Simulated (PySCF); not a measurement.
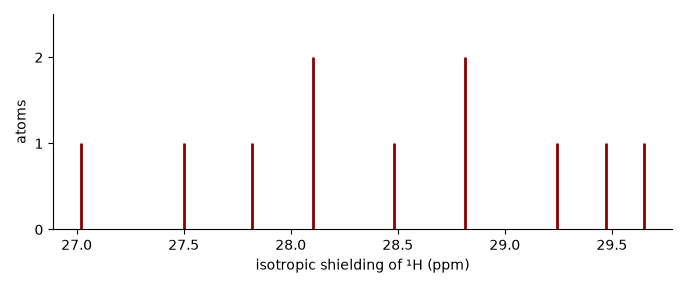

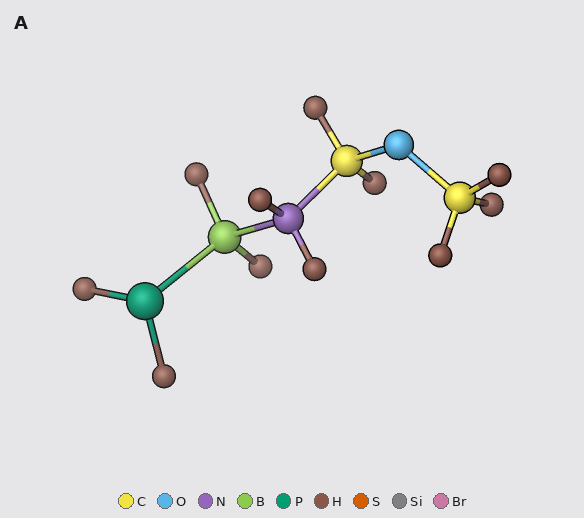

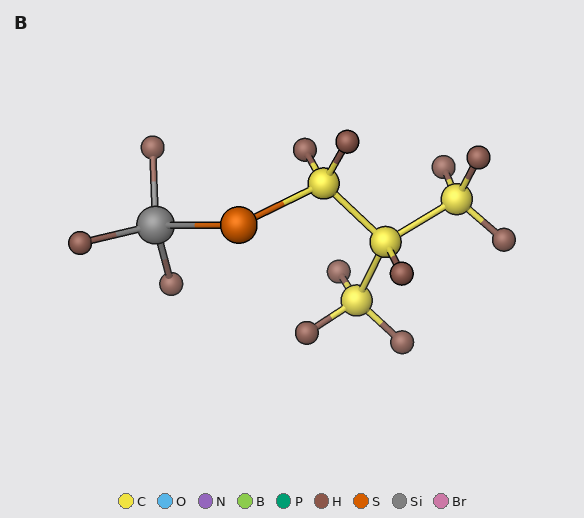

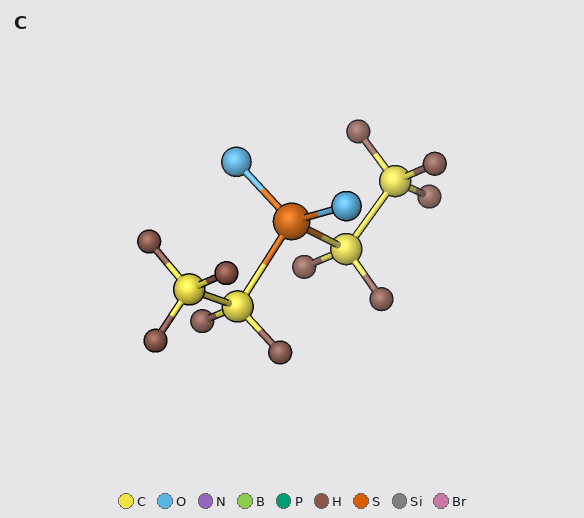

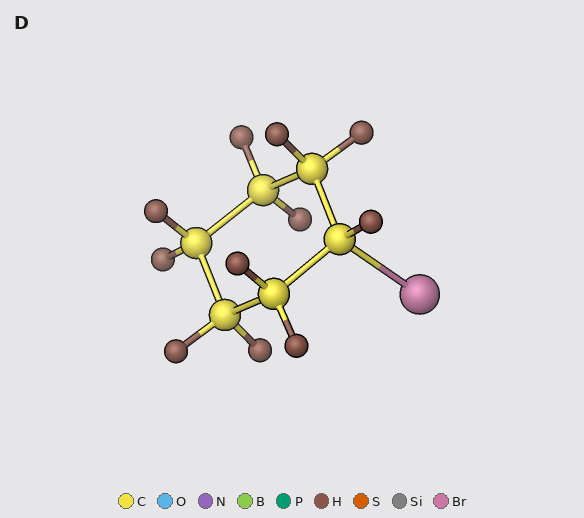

The sticks are computed shieldings of one of the molecules, for one fixed geometry (PBE0-D3(BJ)/def2-SVP) with near-equal lines merged to their mean. Low shielding means a high chemical shift. Method: GIAO PBE0/def2-TZVP NMR shielding, non-relativistic, gas phase (PySCF 2.14.0).

Which molecule gives this pattern?

Answer. A, `COC[NH2+][BH2-]P`. Its 11 H atoms give lines at 27.02, 27.50, 27.82, 28.11 (2 atoms), 28.48, 28.82 (2 atoms), 29.25, 29.47, 29.65 ppm.

Timing: 4 timed runs behind this (PBE0/def2-TZVP NMR shielding; inputs of 17 to 18 atoms) took 35 to 73 s of wall time each, on one thread (processor not recorded).
